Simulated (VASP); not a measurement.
**Run report: Ti₂₀HO, single-point calculation**

The run: single-point calculation of Ti₂₀HO (slab, 22 atoms in the cell). Method and program: Kohn-Sham DFT of a periodic cell, PBE with D3(BJ), VASP PAW PBE potentials, recommended (VASP 6.6.1).

The run did not end well.

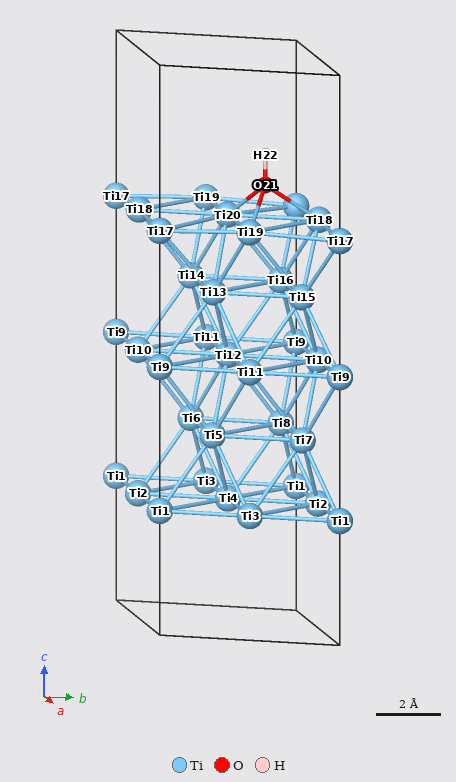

The structure (ball-and-stick view of the cell of the calculation, with the vacuum cut short, seen slightly off an axis; atoms are numbered from 1 in the order of the input).

INCAR:
```
SYSTEM = Ti20HO
PREC     = Accurate       ! precision mode
ENCUT    = 520            ! plane-wave cutoff, eV
EDIFF    = 1E-6           ! SCF threshold, eV
ISMEAR   = 0              ! smearing method
SIGMA    = 0.05           ! smearing width, eV
LREAL    = Auto         
LASPH    = .True.         ! aspherical terms in the spheres
NELM     = 100            ! most SCF steps
ALGO     = Fast           ! electronic algorithm
ISIF     = 2              ! what is computed and relaxed
LWAVE    = .False.        ! write WAVECAR
LCHARG   = .False.        ! write CHGCAR
LDIPOL   = .True.       
IDIPOL   = 3            
DIPOL    = 0.5 0.5 0.474
GGA      = PE             ! functional
IVDW     = 12             ! dispersion correction
NBANDS   = 140            ! bands
```

KPOINTS:
```
Automatic mesh
0
Gamma
  8 8 1
  0 0 0
```

POSCAR:
```
Ti20HO
1.0
    5.9000000000      0.0000000000      0.0000000000
    2.9500000000      5.1095498823      0.0000000000
    0.0000000000      0.0000000000     27.7300000000
Ti O H
20 1 1
Direct
    0.0000000000      0.0000000000      0.2884962135
    0.5000000000      0.0000000000      0.2884962135
    0.0000000000      0.5000000000      0.2884962135
    0.5000000000      0.5000000000      0.2884962135
    0.8333333333      0.3333333333      0.3728813559
    0.3333333333      0.3333333333      0.3728813559
    0.8333333333      0.8333333333      0.3728813559
    0.3333333333      0.8333333333      0.3728813559
    0.0000000000      0.0000000000      0.4547346580
    0.5001075467     -0.0002150934      0.4543993441
   -0.0002150934      0.5001075467      0.4543993441
    0.5001075467      0.5001075467      0.4543993441
    0.8307803313      0.3384393374      0.5381151733
    0.3333333333      0.3333333333      0.5372576602
    0.8307803313      0.8307803313      0.5381151733
    0.3384393374      0.8307803313      0.5381151733
    0.0000000000      0.0000000000      0.6119021857
    0.4971992431      0.0056015138      0.6162300123
    0.0056015138      0.4971992431      0.6162300123
    0.4971992431      0.4971992431      0.6162300123
    0.6666666667      0.6666666667      0.6592937561
    0.6666666667      0.6666666667      0.6943399512
```

Launch command:
```bash
cat potpaw_PBE.64/Ti_sv/POTCAR potpaw_PBE.64/O/POTCAR potpaw_PBE.64/H/POTCAR > POTCAR
mpirun -np 1 vasp_std > vasp.out
```

OSZICAR:
```
N       E                     dE             d eps       ncg     rms          rms(c)
DAV:   1     0.345850611383E+04    0.34585E+04   -0.13285E+05  2992   0.185E+03
DAV:   2     0.351425531734E+03   -0.31071E+04   -0.30679E+04  2808   0.609E+02
DAV:   3    -0.819779114655E+02   -0.43340E+03   -0.42179E+03  4400   0.196E+02
DAV:   4    -0.181874996891E+03   -0.99897E+02   -0.98643E+02  4264   0.733E+01
DAV:   5    -0.192134199908E+03   -0.10259E+02   -0.10171E+02  4440   0.230E+01    0.399E+01
RMM:   6    -0.207716640516E+03   -0.15582E+02   -0.33317E+02  4174   0.503E+01    0.238E+01
RMM:   7    -0.247138816230E+03   -0.39422E+02   -0.18502E+02  4175   0.297E+01    0.336E+01
RMM:   8    -0.184614786057E+03    0.62524E+02   -0.79727E+01  4332   0.196E+01    0.187E+01
RMM:   9    -0.172624627576E+03    0.11990E+02   -0.35438E+01  4180   0.116E+01    0.165E+01
RMM:  10    -0.170314234013E+03    0.23104E+01   -0.23703E+01  4432   0.559E+00    0.151E+01
RMM:  11    -0.164154892262E+03    0.61593E+01   -0.12094E+01  4271   0.721E+00    0.105E+01
RMM:  12    -0.163669934021E+03    0.48496E+00   -0.62415E+00  4186   0.564E+00    0.793E+00
RMM:  13    -0.167104211046E+03   -0.34343E+01   -0.16429E+01  4133   0.657E+00    0.131E+01
RMM:  14    -0.163337754005E+03    0.37665E+01   -0.33792E+00  4224   0.389E+00    0.720E+00
RMM:  15    -0.163318885173E+03    0.18869E-01   -0.28229E+00  4251   0.285E+00    0.721E+00
RMM:  16    -0.162373239276E+03    0.94565E+00   -0.86254E-01  4474   0.209E+00    0.404E+00
RMM:  17    -0.162200376951E+03    0.17286E+00   -0.15115E+00  4341   0.211E+00    0.205E+00
RMM:  18    -0.162174596457E+03    0.25780E-01   -0.63979E-01  4688   0.138E+00    0.896E-01
RMM:  19    -0.162219395667E+03   -0.44799E-01   -0.61081E-01  4881   0.110E+00    0.704E-01
RMM:  20    -0.162250219111E+03   -0.30823E-01   -0.41514E-01  5153   0.777E-01    0.619E-01
RMM:  21    -0.162273340602E+03   -0.23121E-01   -0.31366E-01  5049   0.648E-01    0.495E-01
RMM:  22    -0.162295054435E+03   -0.21714E-01   -0.24813E-01  5181   0.531E-01    0.415E-01
RMM:  23    -0.162311208045E+03   -0.16154E-01   -0.20422E-01  5188   0.479E-01    0.141E-01
RMM:  24    -0.162329387086E+03   -0.18179E-01   -0.17294E-01  5256   0.413E-01    0.189E-01
RMM:  25    -0.162344618803E+03   -0.15232E-01   -0.15558E-01  5232   0.372E-01    0.112E-01
RMM:  26    -0.162357911430E+03   -0.13293E-01   -0.13344E-01  5307   0.334E-01    0.944E-02
RMM:  27    -0.162369756269E+03   -0.11845E-01   -0.11984E-01  5235   0.299E-01    0.674E-02
RMM:  28    -0.162380388358E+03   -0.10632E-01   -0.10670E-01  5183   0.275E-01    0.629E-02
RMM:  29    -0.162389747897E+03   -0.93595E-02   -0.94434E-02  5145   0.257E-01    0.363E-02
RMM:  30    -0.162398207919E+03   -0.84600E-02   -0.84977E-02  5184   0.237E-01    0.163E-02
RMM:  31    -0.162405826112E+03   -0.76182E-02   -0.76956E-02  5056   0.218E-01    0.193E-02
RMM:  32    -0.162412748038E+03   -0.69219E-02   -0.70172E-02  5003   0.201E-01    0.326E-02
RMM:  33    -0.162419242117E+03   -0.64941E-02   -0.64826E-02  4893   0.187E-01    0.817E-02
RMM:  34    -0.162424969451E+03   -0.57273E-02   -0.58546E-02  4939   0.175E-01    0.875E-02
RMM:  35    -0.162430112911E+03   -0.51435E-02   -0.53049E-02  4953   0.164E-01    0.950E-02
RMM:  36    -0.162434718986E+03   -0.46061E-02   -0.47964E-02  4931   0.153E-01    0.946E-02
RMM:  37    -0.162439096957E+03   -0.43780E-02   -0.43995E-02  4825   0.142E-01    0.123E-01
```

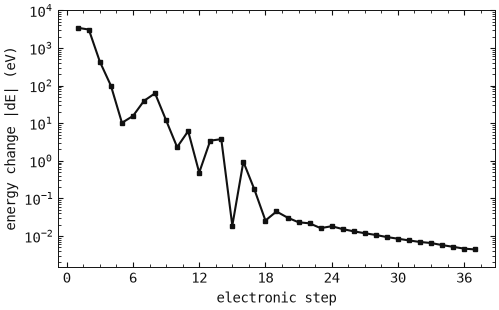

Convergence of the self-consistent field: energy change |dE| against the electronic step. It takes 37 electronic steps. The density is held fixed in the first few steps, and dE rises again when its update begins.

Parts of OUTCAR:
```
SYSTEM = Ti20HO
   PREC = Accurate
   ENCUT = 520
   EDIFF = 1E-6
   ISMEAR = 0
   LREAL = Auto
   LASPH = .True.
   NELM = 100
   ISIF = 2
   GGA = PE
   IVDW = 12
 IVDW          = 12
 VDW_S6        =  1.00000000  s6, scaling of the dipole-dipole dispersion
 VDW_S8        =  0.78750002  s8, scaling of the dipole-quadrupole dispersion
 VDW_A1        =  0.42890000  a1, scaling of the critical radii
 VDW_A2        =  4.44070005  a2, offset of the critical radii
 VDW_RADIUS    = 50.20216178  two-body interaction cutoff (in Angstroms)
 VDW_CNRADIUS  = 21.16708996  CN, coordination number cutoff (in Angstroms)

 ion  position               nearest neighbor table
   1  0.000  0.000  0.288-   5 2.89   8 2.89   7 2.89
   2  0.500  0.000  0.288-   6 2.89   7 2.89   8 2.89
   3  0.000  0.500  0.288-   7 2.89   6 2.89   5 2.89
   4  0.500  0.500  0.288-   8 2.89   5 2.89   6 2.89
   5  0.833  0.333  0.373-  12 2.83  11 2.83   9 2.84   1 2.89   4 2.89   3 2.89
   6  0.333  0.333  0.373-  10 2.83  11 2.83  12 2.83   2 2.89   3 2.89   4 2.89
   7  0.833  0.833  0.373-  11 2.83  10 2.83   9 2.84   3 2.89   2 2.89   1 2.89
   8  0.333  0.833  0.373-  12 2.83  10 2.83   9 2.84   4 2.89   1 2.89   2 2.89
   9  0.000  0.000  0.455-   5 2.84   8 2.84   7 2.84  13 2.89  16 2.89  15 2.89
  10  0.500  1.000  0.454-   7 2.83   8 2.83   6 2.83  14 2.86  15 2.87  16 2.87
  11  1.000  0.500  0.454-   7 2.83   5 2.83   6 2.83  14 2.86  15 2.87  13 2.87
  12  0.500  0.500  0.454-   8 2.83   5 2.83   6 2.83  14 2.86  16 2.87  13 2.87
  13  0.831  0.338  0.538-  17 2.68  20 2.76  19 2.76  12 2.87  11 2.87   9 2.89  16 2.90  15 2.90

  14  0.333  0.333  0.537-  18 2.76  19 2.76  20 2.76  10 2.86  11 2.86  12 2.86
  15  0.831  0.831  0.538-  17 2.68  19 2.76  18 2.76  11 2.87  10 2.87   9 2.89  13 2.90  16 2.90

  16  0.338  0.831  0.538-  17 2.68  20 2.76  18 2.76  12 2.87  10 2.87   9 2.89  13 2.90  15 2.90

  17  0.000  0.000  0.612-  13 2.68  16 2.68  15 2.68
  18  0.497  0.006  0.616-  21 2.10  15 2.76  16 2.76  14 2.76  20 2.90  19 2.90
  19  0.006  0.497  0.616-  21 2.10  15 2.76  13 2.76  14 2.76  18 2.90  20 2.90
  20  0.497  0.497  0.616-  21 2.10  16 2.76  13 2.76  14 2.76  18 2.90  19 2.90
  21  0.667  0.667  0.659-  22 0.97  18 2.10  19 2.10  20 2.10
  22  0.667  0.667  0.694-  21 0.97

  LATTYP: Found a hexagonal cell.
 ALAT       =     5.9000000000
 C/A-ratio  =     4.7000000000

  Lattice vectors:

 A1 = (  -2.9500000000,  -5.1095498823,   0.0000000000)
 A2 = (   5.9000000000,   0.0000000000,   0.0000000000)
 A3 = (   0.0000000000,   0.0000000000,  27.7300000000)

Analysis of symmetry for initial positions (statically):
=====================================================================
 Subroutine PRICEL returns:
 Original cell was already a primitive cell.

 Routine SETGRP: Setting up the symmetry group for a
 hexagonal supercell.

 Subroutine GETGRP returns: Found  6 space group operations
 (whereof  6 operations were pure point group operations)
 out of a pool of 24 trial point group operations.

The static configuration has the point symmetry C_3v.

Analysis of symmetry for dynamics (positions and initial velocities):
=====================================================================
 Subroutine PRICEL returns:
 Original cell was already a primitive cell.

 Routine SETGRP: Setting up the symmetry group for a
 hexagonal supercell.

 Subroutine GETGRP returns: Found  6 space group operations
 (whereof  6 operations were pure point group operations)
 out of a pool of 24 trial point group operations.

The dynamic configuration has the point symmetry C_3v.

 Subroutine INISYM returns: Found  6 space group operations
 (whereof  6 operations are pure point group operations),
 and found     1 'primitive' translations

----------------------------------------------------------------------------------------

                                     Primitive cell

  volume of cell :     835.9581

  direct lattice vectors                    reciprocal lattice vectors
     5.900000000  0.000000000  0.000000000     0.169491525 -0.097855978  0.000000000
     2.950000000  5.109549882  0.000000000     0.000000000  0.195711956  0.000000000
     0.000000000  0.000000000 27.730000000     0.000000000  0.000000000  0.036062027

  length of vectors
     5.900000000  5.900000000 27.730000000     0.195711956  0.195711956  0.036062027

  position of ions in fractional coordinates (direct lattice)
     0.000000000  0.000000000  0.288496213
     0.500000000  0.000000000  0.288496213
     0.000000000  0.500000000  0.288496213
     0.500000000  0.500000000  0.288496213
     0.833333333  0.333333333  0.372881356
     0.333333333  0.333333333  0.372881356
     0.833333333  0.833333333  0.372881356
     0.333333333  0.833333333  0.372881356
     0.000000000  0.000000000  0.454734658
     0.500107547  0.999784907  0.454399344
     0.999784907  0.500107547  0.454399344
     0.500107547  0.500107547  0.454399344
     0.830780331  0.338439337  0.538115173
     0.333333333  0.333333333  0.537257660
     0.830780331  0.830780331  0.538115173
     0.338439337  0.830780331  0.538115173
     0.000000000  0.000000000  0.611902186
     0.497199243  0.005601514  0.616230012
     0.005601514  0.497199243  0.616230012
     0.497199243  0.497199243  0.616230012
     0.666666667  0.666666667  0.659293756
     0.666666667  0.666666667  0.694339951

  ion indices of the primitive-cell ions
   primitive index   ion index
                 1           1
                 2           2
                 3           3
                 4           4
                 5           5
                 6           6
                 7           7
                 8           8
                 9           9
                10          10
                11          11
                12          12
                13          13
                14          14
                15          15
                16          16
                17          17
                18          18
                19          19
                20          20
                21          21
                22          22

----------------------------------------------------------------------------------------

 KPOINTS: Automatic mesh

Automatic generation of k-mesh.
 Grid dimensions read from file:
 generate k-points for:    8    8    1

 Generating k-lattice:

  Cartesian coordinates                     Fractional coordinates (reciprocal lattice)
     0.021186441 -0.012231997  0.000000000     0.125000000  0.000000000  0.000000000
     0.000000000  0.024463994  0.000000000     0.000000000  0.125000000  0.000000000
     0.000000000  0.000000000  0.036062027     0.000000000  0.000000000  1.000000000

  Length of vectors
     0.024463994  0.024463994  0.036062027

  Shift w.r.t. Gamma in fractional coordinates (k-lattice)
     0.000000000  0.000000000  0.000000000

 Subroutine IBZKPT returns following result:
 ===========================================

 Found     10 irreducible k-points:

 Following reciprocal coordinates:
            Coordinates               Weight
  0.000000  0.000000  0.000000      1.000000
  0.125000 -0.000000  0.000000      6.000000
  0.250000 -0.000000  0.000000      6.000000
  0.375000  0.000000  0.000000      6.000000
  0.500000 -0.000000  0.000000      3.000000
  0.250000  0.125000  0.000000      6.000000
  0.375000  0.125000  0.000000     12.000000
  0.500000  0.125000  0.000000     12.000000
  0.500000  0.250000  0.000000      6.000000
 -0.375000  0.250000  0.000000      6.000000
   k-points           NKPTS =     10   k-points in BZ     NKDIM =     10   number of bands    NBANDS=    140
   number of dos      NEDOS =    301   number of ions     NIONS =     22
   total plane-waves  NPLWV = 483840
   dimension x,y,z NGX =    48 NGY =   48 NGZ =  210
   dimension x,y,z NGXF=    96 NGYF=   96 NGZF=  420
   ions per type =              20   1   1
   NGX,Y,Z   is equivalent  to a cutoff of  13.53, 13.53, 12.59 a.u.
   NGXF,Y,Z  is equivalent  to a cutoff of  27.05, 27.05, 25.18 a.u.
 SYSTEM =  Ti20HO
   PREC   = accura    normal or accurate (medium, high low for compatibility)
   ISTART =      0    job   : 0-new  1-cont  2-samecut
   ICHARG =      2    charge: 1-file 2-atom 10-const
   ISPIN  =      1    spin polarized calculation?
   LNONCOLLINEAR =      F non collinear calculations
   LSORBIT =      F    spin-orbit coupling
   LASPH  =      T    aspherical Exc in radial PAW
   ENCUT  =  520.0 eV  38.22 Ry    6.18 a.u.  10.97 10.97 51.56*2*pi/ulx,y,z
   NELM   =    100;   NELMIN=  2; NELMDL= -5     # of ELM steps
   EDIFF  = 0.1E-05   stopping-criterion for ELM
   LREAL  =      T    real-space projection
   EDIFFG = 0.1E-04   stopping-criterion for IOM
   NSW    =      0    number of steps for IOM
   IBRION =     -1    ionic relax: 0-MD 1-quasi-New 2-CG
   NFREE  =      0    steps in history (QN), initial steepest desc. (CG)
   ISIF   =      2    stress and relaxation
   ISYM   =      2    0-nonsym 1-usesym 2-fastsym
   POTIM  = 0.5000    time-step for ionic-motion
   TEBEG  =    0.0;   TEEND  =   0.0 temperature during run
   PSTRESS=    0.0 pullay stress
   NELECT =     247.0000    total number of electrons
   NUPDOWN=      -1.0000    fix difference up-down
   EMIN   =  10.00;   EMAX   =-10.00  energy-range for DOS
   EFERMI =   0.00;   METHOD = LEGACY
   ISMEAR =     0;   SIGMA  =   0.05  broadening in eV -4-tet -1-fermi 0-gaus
   EFERMI_NEDOS =   21; number of points for ismear=-14 and -15
   IALGO  =     68    algorithm
   IMIX   =      4    mixing-type and parameters
     AMIX     =   0.40;   BMIX     =  1.00
     AMIX_MAG =   1.60;   BMIX_MAG =  1.00
  volume/ion in A,a.u.               =      38.00       256.42
  Fermi-wavevector in a.u.,A,eV,Ry     =   1.090383  2.060525 16.176437  1.188935
  Thomas-Fermi vector in A             =   2.226606
   LORBIT       =      0    0 simple, 1 ext, 2 COOP (PROOUT), +10 PAW based schemes
   GGA     = PE    functional components
   LHFCALC =     F    Hartree Fock is set to
   AEXX    =    0.0000 exact exchange contribution
   IVDW    =    12    specifies the selected vdW correction
   LEPSILON=     F    determine dielectric tensor
   LRPA    =     F    only Hartree local field effects (RPA)
 non-spin polarized calculation
 RMM-DIIS sequential band-by-band and
 Gauss-broadening in eV      SIGMA  =   0.05
  energy-cutoff  :      520.00
  volume of cell :      835.96
 maximum number of plane-waves:     22541
 NGX is ok and might be reduce to    48
   NGX = 21   NGY = 21   NGZ =103

 dipolmoment           0.000000      0.000000      0.036621 electrons x Angstroem

 number of electron     246.9999973 magnetization

 dipolmoment           0.000000      0.000000     -0.229313 electrons x Angstroem

 Free energy of the ion-electron system (eV)
  ---------------------------------------------------
  ext. energy  EPLUGINS =         0.00000000
  ---------------------------------------------------
  free energy    TOTEN  =      -162.43909696 eV

  energy without entropy =     -162.40279244  energy(sigma->0) =     -162.42094470

------------------------ aborting loop because hard stop was set ---------------------------------------

 vacuum level on the upper side and lower side of the slab       (xc-potential included)        -1.122         0.265
```

Outcome:

```csv
quantity,value
outcome,stopped at the time limit
hardware,"1 thread of Intel Xeon (Granite Rapids), 64 GiB of memory available, shared host"
wall time,51 min
```

What went wrong:

The run was cut off by its time limit, so the output is incomplete.
